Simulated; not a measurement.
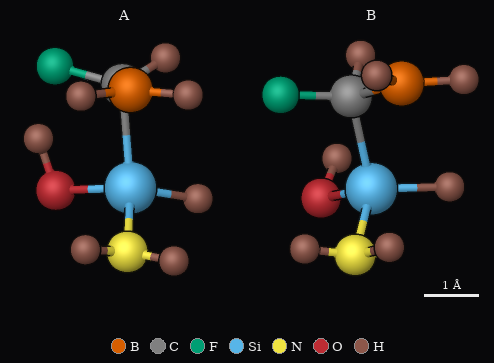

Two geometries of CH$_{7}$BFNOSi, drawn at one scale. One is the start of a relaxation, the other its converged end. A ball-and-stick model, seen from a free direction.

The calculation used UKS PBE0-D4/STO-3G. Settings: collinear spin; force threshold 0.02 eV/Å; at most 40 steps.

Which one is relaxed?

Answer. Structure A is the relaxed one. The run prepares the start of a later molecular dynamics calculation, from a guessed geometry. The largest move after the best rigid fit is that of an H atom, 1.64 Å. Largest moves by element: H 1.64 Å, F 1.44 Å, O 0.59 Å, C 0.51 Å, B 0.48 Å, N 0.37 Å. Some distances before and after: B–C 1.622 → 1.515 Å, H–Si 1.521 → 1.448 Å, C–Si 1.928 → 1.993 Å, C–F 1.381 → 1.427 Å. Among the angles between lasting bonds that change: C–Si–O 107.9° → 95.5°, B–C–F 108.8° → 119.5°, Si–N–H 107.6° → 117.9°. Among other motions, groups turn about O–Si by about 65°, C–Si by about 50°, B–C by about 20°. After 30 accepted moves (33 points after the start) the energy has fallen by 0.855 eV. Largest force component: 3.4 eV/Å at the start, 0.0055 eV/Å at the end. The line search rejected the trial steps at points 4, 17, 27 of the run, counted from 0. Cost: 2.3 min on 1 thread of Intel(R) Xeon(R) 6975P-C (Granite Rapids), on a shared host, peak memory 0.27 GiB.

Limits of the set-up: STO-3G is a minimal basis, so the numbers are rough.
